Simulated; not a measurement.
## 1T-VSe2 monolayer in a perpendicular field

What dipole does a perpendicular field induce in the 1T-VSe2 monolayer? A positive field points along +c.

Program: an electronic-structure code. Level of theory: plane-wave DFT, PBE-D3(BJ), built-in PAW. Results are calculated unless marked as measured.

### 1. The starting structure

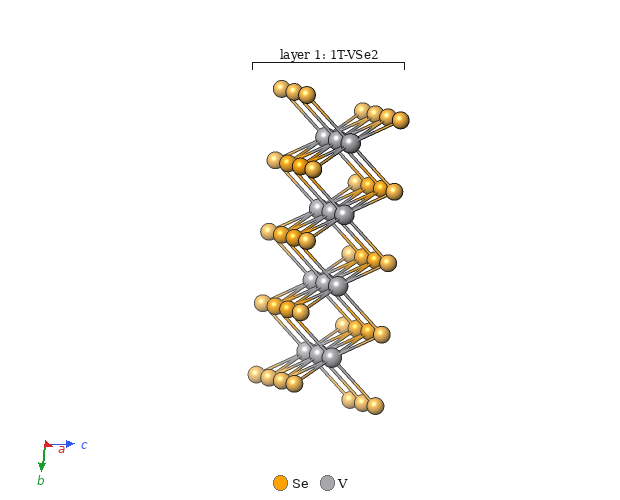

The starting structure, seen from the side, with the c axis across the page (selenium orange, vanadium grey). 2×3×1 cells are drawn. Some periodic images of atoms are drawn too.

The cell holds 3 atoms: 2 Se and 1 V. Its edges and angles: a = 3.330 Å, b = 3.330 Å, c = 37.992 Å, α = 90.0°, β = 90.0°, γ = 120.0°. Vacuum lies along c.

### 2. Relaxing the slab

The starting cell is a guess, so the in-plane lattice and the atoms are relaxed first, with the slab cut off from its images along the normal.

Contents of input.yaml:

```yaml
crystal:
  lattice:
    - [3.33, 0.0, 0.0]
    - [-1.665, 2.8838645946, 0.0]
    - [0.0, 0.0, 37.9917668892]
  atoms:
    - { symbol: Se, position: [0.6666666667, 0.3333333333, 0.4540457423] }
    - { symbol: V, position: [0.0, 0.0, 0.5], spin: 1.0 }
    - { symbol: Se, position: [0.3333333333, 0.6666666667, 0.5459542577] }
  periodic: [true, true, false]
magnetization:
  spin_polarized: true
kpoints:
  mp_grid: { grid: [12, 12, 1] }
hamiltonian:
  xc: pbe
  dispersion: d3bj
scf:
  occupations: { method: fermi_dirac, width: 0.05 }
  convergence: { dr2_threshold: 1.0e-09 }
relax:
  f_tol: 0.004
  max_steps: 90
  cell: {}
output:
  write_potential: true
  write_density: true
  volumetric_format: npy
```

Launch:

```
dft run input.yaml --threads 2 --pin off --max-ram 3072MiB --backend cpu --events-out ev --progress --plain --runs-dir out
```

Numbers of over 12 decimals in the logs are rounded to 6 here.

The log of the run:

```text
Warning: relax.cell: scf.convergence.dr2_threshold = 1e-9 eV is looser than the 1.64810014217e-10 eV advised for a relaxation that steers and ends on the stress (1e-10 eV for each atom of the cell: 3, times the square of relax.cell.stress_2d_tol = 0.05 N/m over 13.5 Å (the atoms' height at the walk's start and 5 Å past either face), 3.706e-2 GPa, over a crystal's default 0.05). What an SCF threshold leaves in a stress goes as its square root, and in the free energy as the threshold itself, and one threshold admits the most on a small cell: [figures from the program's tests cut] Set scf.convergence.dr2_threshold to 1.64810014217e-10 eV or tighter. [rest of the remark cut]
Engine: dft, x86_64-unknown-linux-gnu
Pseudopotentials: kind: paw
Pseudopotential: Se, paw, valence charge 16, recommended cutoff 420 eV (normal), Se.paw
Pseudopotential: V, paw, valence charge 13, recommended cutoff 420 eV (normal), V.paw
Functional definition: PBE
  parameter kappa = 0.804
  parameter beta = 0.066725
  exchange = pbe_x(kappa = kappa, mu = beta*pi^2/3)
  correlation = pbe_c(beta = beta)
Crystal: 3 atoms, lattice volume = 364.845 Å³
Basis set: ecut = 420 eV, 7267 PW (Γ), exchange–correlation on 48×48×512 points (8 copies of the dense FFT grid, shifted against one another)
Bands: 28, of which v1, the nominal top of the filled ones, is band 23 counted from 1 (22 counted from 0)
Symmetry: 12 space group operations
Space group: P-3m1 (ITA 164), of the structure as read, at distance tolerance 7.1e-5 Å
Magnetic group: BNS 164.85 (UNI 1315), of the structure as read, at distance tolerance 7.1e-5 Å
k-points: 19 of 144
Non-local potential: Se, projectors of the file, l = 0: 2, l = 1: 2, l = 2: 3, l = 3: 1
Non-local potential: V, projectors of the file, l = 0: 3, l = 1: 2, l = 2: 3, l = 3: 1
PAW form: soft (Blöchl's): semilocal exchange-correlation on the pseudo side does not see the compensation charge
PAW one-centre angular grid: Se, 590 points (default); XC on 64 Gauss nodes
PAW one-centre angular grid: V, 590 points (default); XC on 64 Gauss nodes
Initial density: superposition of atomic densities (neutral atoms: chi_scale 0, normalization atom)
Starting moments: Σ|m| = 1 μB on 1 of 3 sites
Initial wavefunctions: pseudopotential atomic-orbital guess
Functional: x = pbe(κ = 0.804, μ = 0.219515), c = pbe(β = 0.066725)
SCF iter   1: F=—  HF=-13853.821015 eV  |F-HF|=—  |Δ(HF+E_count)|=         —  Δρ=1.05e-2 (↑1.05e-2 ↓7.71e-3)  dr2=1.43e0  dr2_m=3.01e-2  M=0.716 μB ∫|m|=0.998 μB  β_m=0.30  ethr=3.10e-3  ⟨swp⟩=14.4  Hψ=6683  notcnv=0
Mixer restart at iter 1: flushing history
preconditioner: auto → LDOS  [metal: Δε(μ)=0.077 eV  Ē_g=7.665 eV  σ=0.050 eV  W_gap=0.34  n_scr=22 (ndim 8)  ℏωp=8.0 eV  f_vac=0.801  D(μ)=1.22/eV (n_scr^D=8)]
spin=Collinear: LDOS preconditioning applied to the charge; magnetization (m = ρ↑ − ρ↓) channel mixes plain (no charge-response kernel on spin).
SCF iter   2: F=—  HF=-13853.358677 eV  |F-HF|=—  |Δ(HF+E_count)|=   4.62e-1  Δρ=5.49e-3 (↑5.49e-3 ↓4.49e-3)  dr2=3.26e-1  dr2_m=1.22e-2  M=0.723 μB ∫|m|=1.018 μB  β_m=0.40  ethr=3.10e-3  ⟨swp⟩=3.1  Hψ=1987  notcnv=0  defer=6
SCF iter   3: F=—  HF=-13853.275827 eV  |F-HF|=—  |Δ(HF+E_count)|=   8.29e-2  Δρ=2.01e-3 (↑1.95e-3 ↓2.01e-3)  dr2=3.52e-2  dr2_m=2.72e-3  M=0.725 μB ∫|m|=1.029 μB  β_m=0.54  ethr=7.25e-4  ⟨swp⟩=3.4  Hψ=1800  notcnv=0  defer=6
SCF iter   4: F=—  HF=-13853.292736 eV  |F-HF|=—  |Δ(HF+E_count)|=         —  Δρ=5.54e-4 (↑3.70e-4 ↓5.54e-4)  dr2=1.20e-3  dr2_m=2.12e-4  M=0.725 μB ∫|m|=1.033 μB  β_m=0.54  ethr=7.82e-5  ⟨swp⟩=3.3  Hψ=2048  notcnv=0  defer=6
SCF iter   5: F=—  HF=-13853.295037 eV  |F-HF|=—  |Δ(HF+E_count)|=   2.30e-3  Δρ=2.68e-4 (↑2.01e-4 ↓2.68e-4)  dr2=1.31e-4  dr2_m=8.28e-5  M=0.730 μB ∫|m|=1.043 μB  β_m=0.76  ethr=2.67e-6  ⟨swp⟩=3.1  Hψ=2126  notcnv=0  defer=6
SCF iter   6: F=—  HF=-13853.295775 eV  |F-HF|=—  |Δ(HF+E_count)|=   7.38e-4  Δρ=1.18e-4 (↑1.17e-4 ↓1.18e-4)  dr2=2.99e-6  dr2_m=4.43e-5  M=0.737 μB ∫|m|=1.057 μB  β_m=0.88  ethr=2.92e-7  ⟨swp⟩=2.9  Hψ=2373  notcnv=0  defer=6
SCF iter   7: F=—  HF=-13853.295798 eV  |F-HF|=—  |Δ(HF+E_count)|=         —  Δρ=4.97e-5 (↑4.97e-5 ↓4.34e-5)  dr2=6.77e-6  dr2_m=5.66e-6  M=0.741 μB ∫|m|=1.066 μB  β_m=0.88  ethr=6.64e-9  ⟨swp⟩=4.0  Hψ=2608  notcnv=0  defer=5
SCF iter   8: F=—  HF=-13853.295795 eV  |F-HF|=—  |Δ(HF+E_count)|=   3.30e-6  Δρ=1.63e-5 (↑1.63e-5 ↓1.14e-5)  dr2=5.62e-7  dr2_m=5.34e-7  M=0.742 μB ∫|m|=1.069 μB  β_m=0.91  ethr=6.64e-9  ⟨swp⟩=2.9  Hψ=2174  notcnv=0  defer=5
SCF iter   9: F=—  HF=-13853.295795 eV  |F-HF|=—  |Δ(HF+E_count)|=   1.13e-7  Δρ=3.78e-6 (↑3.78e-6 ↓3.61e-6)  dr2=1.60e-7  dr2_m=1.71e-8  M=0.742 μB ∫|m|=1.070 μB  β_m=0.78  ethr=1.25e-9  ⟨swp⟩=3.0  Hψ=2293  notcnv=0  defer=5
SCF iter  10: F=—  HF=-13853.295795 eV  |F-HF|=—  |Δ(HF+E_count)|=   2.24e-7  Δρ=1.05e-6 (↑7.32e-7 ↓1.05e-6)  dr2=1.30e-8  dr2_m=1.30e-9  M=0.742 μB ∫|m|=1.070 μB  β_m=0.89  ethr=3.55e-10  ⟨swp⟩=3.0  Hψ=2255  notcnv=0  defer=5
SCF iter  11: F=—  HF=-13853.295795 eV  |F-HF|=—  |Δ(HF+E_count)|=   2.57e-8  Δρ=7.38e-7 (↑7.38e-7 ↓3.81e-7)  dr2=1.00e-9  dr2_m=8.53e-10  M=0.742 μB ∫|m|=1.070 μB  β_m=0.92  ethr=2.89e-11  ⟨swp⟩=3.2  Hψ=1902  notcnv=0  defer=5
SCF iter  12: F=—  HF=-13853.295795 eV  |F-HF|=—  |Δ(HF+E_count)|=   9.70e-9  Δρ=9.26e-8 (↑9.26e-8 ↓7.96e-8)  dr2=1.54e-10  dr2_m=8.07e-12  M=0.742 μB ∫|m|=1.070 μB  β_m=0.90  ethr=2.23e-12  ⟨swp⟩=3.2  Hψ=2292  notcnv=0  defer=5
SCF iter  13: F=-13853.295795 eV  HF=-13853.295795 eV  |F-HF|=1.00e-10  |Δ(HF+E_count)|=   1.03e-9  Δρ=5.74e-8 (↑5.74e-8 ↓5.16e-8)  dr2=6.05e-11  dr2_m=1.38e-12  M=0.742 μB ∫|m|=1.070 μB  ethr=1.00e-12  ⟨swp⟩=6.9  Hψ=5903  notcnv=0
SCF 1 converged in 13 iterations: F = -13853.295795 eV  dr2 = 6.05e-11
  greatest PAW one-centre occupation: 1.000 electrons in one spin orbital (limit 2), on the Se atom at site 2 (counted from 0), in its partial waves of l = 2
relax step   1: F+E_penalty+E_count = -13853.29579486 eV  Δ(F+E_penalty+E_count) = +0.000e0 eV  max|allowed force component| = 1.755e0 eV/Å  Δτ_max = 0.0000 Å  P = -4.284 N/m  Ω = 364.845 Å³  fix = [c, alpha, beta]  reactions: c -0.000 N/m  (13 SCF iters, accepted)
Crystal: 3 atoms, lattice volume = 362.711 Å³
Basis set: ecut = 420 eV, 7183 PW (Γ), exchange–correlation on 48×48×512 points (8 copies of the dense FFT grid, shifted against one another)
Initial density: handed on by an earlier stage of this run
Starting moments: Σ|m| = 1 μB on 1 of 3 sites; this step starts from the density that it was given
Initial wavefunctions: those handed on with the density
[...]
SCF iter   8: F=—  HF=-13853.626788 eV  |F-HF|=—  |Δ(HF+E_count)|=   2.51e-8  Δρ=1.38e-6 (↑7.21e-7 ↓1.38e-6)  dr2=1.42e-8  dr2_m=1.35e-9  M=0.550 μB ∫|m|=0.747 μB  β_m=0.72  ethr=3.62e-10  ⟨swp⟩=3.0  Hψ=2149  notcnv=0
SCF iter   9: F=—  HF=-13853.626788 eV  |F-HF|=—  |Δ(HF+E_count)|=   9.86e-9  Δρ=4.12e-7 (↑4.12e-7 ↓2.47e-7)  dr2=1.17e-9  dr2_m=1.22e-10  M=0.550 μB ∫|m|=0.747 μB  β_m=0.71  ethr=3.15e-11  ⟨swp⟩=3.8  Hψ=2463  notcnv=0
SCF iter  10: F=—  HF=-13853.626788 eV  |F-HF|=—  |Δ(HF+E_count)|=   1.88e-8  Δρ=9.79e-8 (↑9.79e-8 ↓6.42e-8)  dr2=1.03e-11  dr2_m=1.56e-11  M=0.550 μB ∫|m|=0.747 μB  β_m=0.83  ethr=2.61e-12  ⟨swp⟩=3.0  Hψ=1845  notcnv=0
SCF iter  11: F=-13853.626788 eV  HF=-13853.626788 eV  |F-HF|=2.93e-10  |Δ(HF+E_count)|=   4.44e-9  Δρ=2.42e-8 (↑2.42e-8 ↓1.55e-8)  dr2=1.12e-12  dr2_m=9.66e-13  M=0.550 μB ∫|m|=0.747 μB  ethr=1.00e-12  ⟨swp⟩=7.4  Hψ=6059  notcnv=0
SCF 3 converged in 11 iterations: F = -13853.626788 eV  dr2 = 1.12e-12
relax step   3: F+E_penalty+E_count = -13853.62678828 eV  Δ(F+E_penalty+E_count) = -1.183e-2 eV  max|allowed force component| = 6.565e-2 eV/Å  Δτ_max = 0.0372 Å  P = -0.517 N/m  Ω = 358.962 Å³  energy of the carried Pulay correction = +1.381e-4 eV  fix = [c, alpha, beta]  reactions: c -0.000 N/m  (11 SCF iters, accepted)
[...]
relax step   4: F+E_penalty+E_count = -13853.62817494 eV  Δ(F+E_penalty+E_count) = -1.387e-3 eV  max|allowed force component| = 1.893e-2 eV/Å  Δτ_max = 0.0002 Å  P = -0.197 N/m  Ω = 356.706 Å³  energy of the carried Pulay correction = +1.917e-4 eV  fix = [c, alpha, beta]  reactions: c -0.000 N/m  (10 SCF iters, accepted)
[...]
relax step   5: F+E_penalty+E_count = -13853.62845116 eV  Δ(F+E_penalty+E_count) = -2.762e-4 eV  max|allowed force component| = 6.723e-4 eV/Å  Δτ_max = 0.0010 Å  P = +0.001 N/m  Ω = 355.140 Å³  energy of the carried Pulay correction = +2.291e-4 eV  fix = [c, alpha, beta]  reactions: c +0.000 N/m  (10 SCF iters, accepted)
Initial wavefunctions: pseudopotential atomic-orbital guess (no wavefunctions were taken with the density)
iter 1 solved again at ethr=3.89e-7 eV; its pass at ethr=3.10e-3 eV (dr2=1.75e-4 eV) is discarded
SCF iter   1: F=—  HF=-13853.628186 eV  |F-HF|=—  |Δ(HF+E_count)|=         —  Δρ=6.55e-6 (↑6.55e-6 ↓6.43e-6)  dr2=2.84e-7  dr2_m=2.78e-9  M=0.422 μB ∫|m|=0.586 μB  β_m=0.65  ethr=3.89e-7  ⟨swp⟩=6.2  Hψ=10340  notcnv=0
preconditioner: auto → LDOS  [metal: Δε(μ)=0.050 eV  Ē_g=7.757 eV  σ=0.050 eV  W_gap=0.24  n_scr=18 (ndim 8)  ℏωp=8.1 eV  f_vac=0.813  D(μ)=2.31/eV (n_scr^D=12)]
spin=Collinear: LDOS preconditioning applied to the charge; magnetization (m = ρ↑ − ρ↓) channel mixes plain (no charge-response kernel on spin).
SCF iter   2: F=—  HF=-13853.628190 eV  |F-HF|=—  |Δ(HF+E_count)|=   4.07e-6  Δρ=4.16e-6 (↑4.16e-6 ↓3.08e-6)  dr2=1.23e-7  dr2_m=2.13e-9  M=0.422 μB ∫|m|=0.586 μB  β_m=0.49  ethr=6.30e-10  ⟨swp⟩=3.9  Hψ=2618  notcnv=0
SCF iter   3: F=—  HF=-13853.628190 eV  |F-HF|=—  |Δ(HF+E_count)|=   1.76e-8  Δρ=1.74e-6 (↑1.74e-6 ↓1.43e-6)  dr2=2.50e-8  dr2_m=2.87e-10  M=0.422 μB ∫|m|=0.586 μB  β_m=0.58  ethr=2.74e-10  ⟨swp⟩=3.5  Hψ=2269  notcnv=0
SCF iter   4: F=—  HF=-13853.628190 eV  |F-HF|=—  |Δ(HF+E_count)|=   8.34e-8  Δρ=2.87e-7 (↑2.87e-7 ↓2.51e-7)  dr2=3.19e-10  dr2_m=2.12e-11  M=0.422 μB ∫|m|=0.586 μB  β_m=0.61  ethr=5.57e-11  ⟨swp⟩=2.1  Hψ=1349  notcnv=0
SCF iter   5: F=-13853.628190 eV  HF=-13853.628190 eV  |F-HF|=1.25e-8  |Δ(HF+E_count)|=   3.78e-8  Δρ=1.50e-7 (↑1.50e-7 ↓1.01e-7)  dr2=1.73e-10  dr2_m=4.87e-12  M=0.422 μB ∫|m|=0.586 μB  ethr=1.00e-12  ⟨swp⟩=11.8  Hψ=7764  notcnv=0
SCF 6 converged in 5 iterations: F = -13853.628190 eV  dr2 = 1.73e-10
relax step   6: F+E_penalty+E_count = -13853.62818969 eV  Δ(F+E_penalty+E_count) = +2.615e-4 eV  max|allowed force component| = 7.930e-4 eV/Å  Δτ_max = 0.0000 Å  P = +0.004 N/m  Ω = 355.140 Å³  fix = [c, alpha, beta]  reactions: c +0.000 N/m  stress off target by 4.24e-3 N/m on what of the cell is left free  SCF on the basis re-selected at this cell (its energy is not comparable with the rows above)  (5 SCF iters)
basis re-selected at this cell: Δ(F+E_penalty+E_count) = +2.615e-4 eV, ΔP = +0.003 N/m vs the last step (what re-selecting the basis moved, of the pressure what is left beyond the Pulay correction that the steps carried, after the strain that the cell walked since its last selection, with what the two solves' SCF thresholds leave and, on support functions, any second-order correction that the steps lacked; it is no m [...]
WARN: The output density's exchange-correlation potential varies sharply where the density is thin. Do not read a vacuum level from v_tot or v_xc, or from such a field of the output density. On a cell that repeats whose density bears no net charge and no dipole along the vacuum's axis use v_es (v_loc + v_h of the components); under efield.dipole_correction with no amplitude use v_es + v_field, which holds any externa [...]
SCF converged after 5 iterations
Magnetization: 0.4224 μB (22.7112 up, 22.2888 down)
Absolute magnetization: 0.5830 μB (∫|ρ↑−ρ↓|, with the PAW one-centre terms)
Spin contamination: 0.0114 ħ² per cell (⟨S²⟩ above its minimum at these occupations)
Per-site moments (μB) at R_I (Å): [(-0.026482, 1.020693), (0.413637, 1.020693), (-0.026482, 1.020693)]
Free energy (F): -13853.628190 eV
Harris-Foulkes:  -13853.628190 eV  (|F-HF|=1.25e-8)
Internal energy: -13853.610064 eV  (E = F + TS)
E sigma→0 (E₀):  -13853.619127 eV
Entropy (-TS):   -0.018126 eV (-6.042 meV/atom)
Fermi energy:    -4.942543 eV
--- Per-component energies (eV) ---
  E_band       = -1625.900783
  E_kinetic    = 573.839753
  E_local      = -159715.123675  (includes V_loc(G=0)·N_el)
  E_nonlocal   = -1236.935232
  E_hartree    = 79437.262868
  E_xc         = -339.457160
  E_vxc        = -362.495103  (∫ρ·V_xc dr)
  E_paw        = -4935.247993  (= ΣΔE_a)
  E_vpaw       = 240.286785  (= ΣTr[D̂ρ^β])
  E_aug_tail   = -0.000892  (compensation charges beyond the density's cutoff)
  E_ewald      = 72363.033886
  E_disp       = -0.981619  (pairwise vdW)
  E_smearing   = -0.018126  (= −TS)
  E_closure    = 0.000000  (closes the sum)
  Σ components = -13853.628190   (vs F -13853.628190, Δ=0.00e0)
--- Forces (eV/Å), atoms counted from 1 ---
  atom   1  Se    -0.00000000     0.00000000    -0.00079304
  atom   2  V      0.00000000     0.00000000     0.00000000
  atom   3  Se    -0.00000000    -0.00000000     0.00079304
  max |Σ_I F_I| component: 4.63e-18 eV/Å
--- 2D stress c σ (N/m, compression-positive) ---
        0.004238      -0.000000       0.000000
       -0.000000       0.004238       0.000000
        0.000000       0.000000       0.000000
  P = ½ c Tr σ = 0.0042 N/m
--- Band table (eV; the first three rows and the last of 38) ---
  k-point 0 ↑: bands = [... 19 lower, -7.1684, -5.2039, -5.2010, -5.2010, -3.8769, -3.8769, -1.5330, -1.5330, ... 1 higher]
  k-point 1 ↑: bands = [... 19 lower, -6.7255, -5.5775, -5.3822, -5.2197, -4.0616, -3.7864, -2.0329, -1.6372, ... 1 higher]
  k-point 2 ↑: bands = [... 19 lower, -6.8169, -6.3973, -5.7124, -5.3052, -4.1608, -3.7146, -2.7514, -1.8227, ... 1 higher]
  k-point 18 ↓: bands = [... 19 lower, -8.3872, -7.6779, -7.6779, -3.8694, -3.8694, -3.7588, -2.3307, -2.3307, ... 1 higher]
  the weakly bound empty levels are not read free of the cell's end (no_gap_told)
--- Relaxed structure (5 steps of the walk, 5 accepted, 1 SCFs on fresh bases) ---
  F+E_penalty+E_count = -13853.62818969 eV   max|allowed force component| = 7.930e-4 eV/Å   (the final SCF, on the basis selected at the relaxed cell)
  cell:  # Å, volume = 355.1404 Å³
    - [3.285413, 0, 0]
    - [-1.642706, 2.845251, 0]
    - [0, 0, 37.9917668892]
  atoms:
    - { symbol: Se, position: [0.666667, 0.333333, 0.458177] }
    - { symbol: V, position: [0, 0, 0.5] }
    - { symbol: Se, position: [0.333333, 0.666667, 0.541823] }
```

It took 54 s on 2 threads of Intel Xeon 6975P-C (Granite Rapids), shared host; peak memory 0.83 GiB.

Step by step:

```tsv
step	energy less that of the first step (eV)	largest force component (eV/Å)	volume (Å³)
1	0.0000	1.7549	364.85
2	-0.3192	0.3328	362.71
3	-0.3310	0.0657	358.96
4	-0.3324	0.0189	356.71
5	-0.3327	0.0007	355.14
6*	-0.3324	0.0008	355.14
```

Relaxation steps marked * repeat the geometry before them on a plane-wave basis chosen anew for their cell, so energy and pressure can jump there.

Forces are held to the 12 operations that the run works with; a distortion that breaks them can't arise in this run.

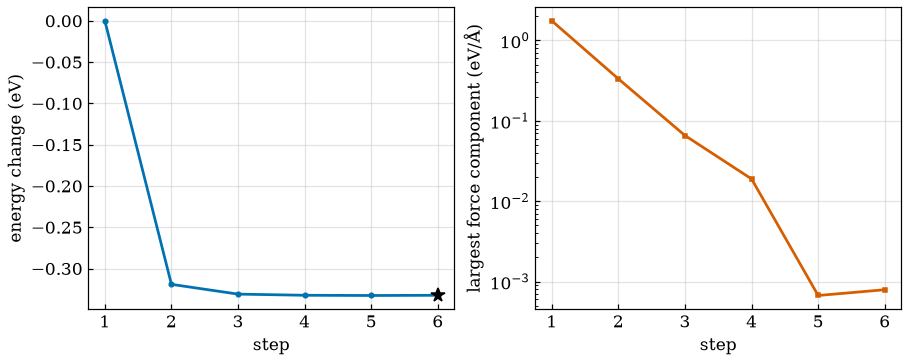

Energy and largest force along the relaxation. Stars mark steps on a basis chosen anew.

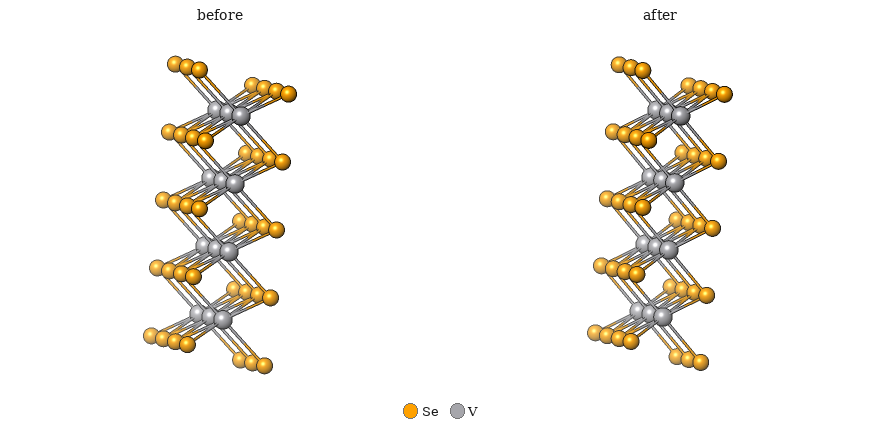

Before and after, at one scale.

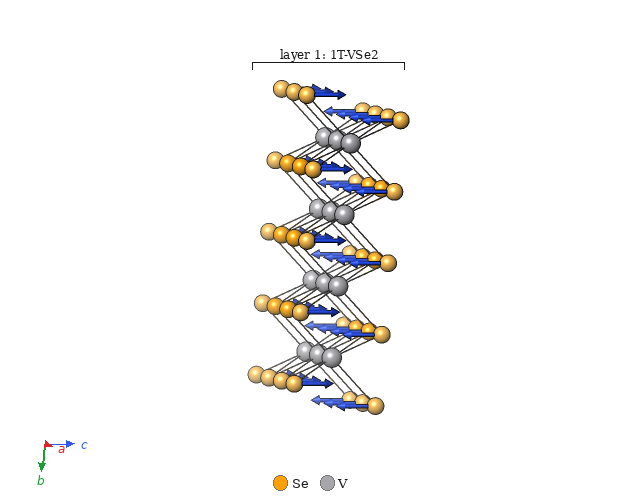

Displacements in the relaxation, exaggerated, measured against the changing cell; the longest in the cell stands for 0.16 Å. 2×3×1 cells are drawn. Some periodic images of atoms are drawn too.

```tsv
cell as run	before	after	change
a (Å)	3.330	3.285	-1.3 %
b (Å)	3.330	3.285	-1.3 %
```

The atoms that moved most (Å, along periodic axes as changes of fractional coordinates times the final cell, across vacuum about the mean position):

```tsv
atom	dx	dy	dz	length
Se1	0.000	0.000	0.157	0.157
Se3	0.000	0.000	-0.157	0.157
```

Final coordinates:

```xyz
3
Lattice="3.2854 0.0000 0.0000 -1.6427 2.8453 0.0000 0.0000 0.0000 37.9918" Properties=species:S:1:pos:R:3
Se    1.6427    0.9484   17.4069
V     0.0000    0.0000   18.9959
Se    0.0000    1.8968   20.5848
```

This step gave:

| Property | Result |
| --- | --- |
| energy at zero smearing | -13853.6191 eV |
| total moment | 0.4224 μB |
| site moments | -0.02648, 0.4136, -0.02648 μB |

Site moment by atom:

```tsv
atom	site moment (μB)
Se1	-0.026
V2	0.414
Se3	-0.026
```

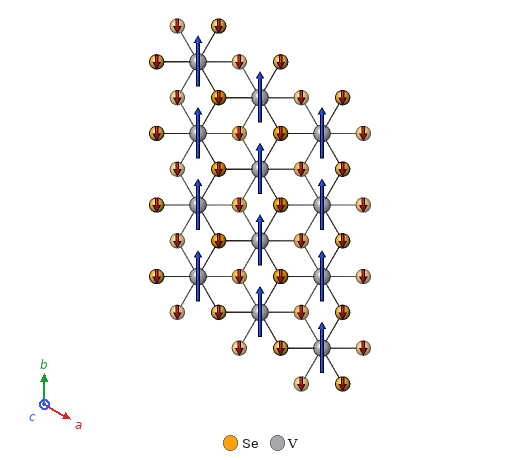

Site moment as arrows, the longest 0.414 μB. Up and down stand for the sign. Arrows give size and sign along the axis of quantisation, drawn up and down the page. Each arrow also spans its atom, so small moments look longer than they are. The two directions have two colours. 2×3×1 cells are drawn. Some periodic images of atoms are drawn too.

The lattice constant a goes from 3.330 to 3.285 Å.

(Continued in part 2 of 3.)

[Logs are printed without paths, hosts, clocks, repeated set-up lines and the standing remarks that a program may print on its own settings, such as how far it seeks lower states.]

[Hosts, paths, dates, database ids (printed as entryN), source tags and the programs' standing remarks are cut or masked in the printed files.]

[Maps of the electrostatic potential energy from the program leave out the sawtooth potential of an applied field or a dipole correction, so their vacuum need not be flat; planar profiles and work functions include it.]
